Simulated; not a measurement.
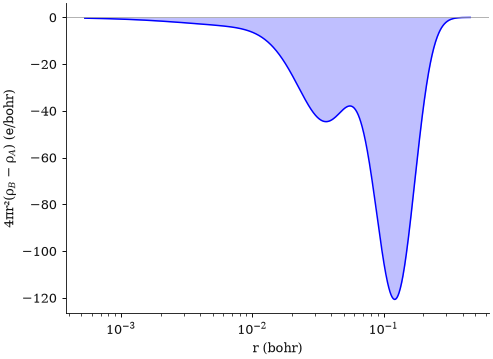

Two charge states of americium were computed: Am⁷¹⁺ in [Ar] 3d6 (high spin); Am⁸⁶⁺ in [He] 2s2 2p5 (high spin). Theory: scalar-relativistic Kohn-Sham, r2SCAN, spin-polarised, spherical densities, finite nucleus (computed with the in-house radial solver).

The plot shows the radial density of run B less that of run A; on the logarithmic r axis, areas aren't charges.

> Which run is A and which is B? Where does the charge move?

A is Am⁷¹⁺ in [Ar] 3d6 (high spin); B is Am⁸⁶⁺ in [He] 2s2 2p5 (high spin). B holds hardly more charge than A anywhere and 15 electrons fewer where it is negative (most at r = 0.12 bohr), a net change of −15. The energy of B less that of A is 178.2 keV.

Run times: of two timed runs behind this, the shorter needed 0.07 s of wall time and the longer 0.12 s, on one thread (processor not recorded).
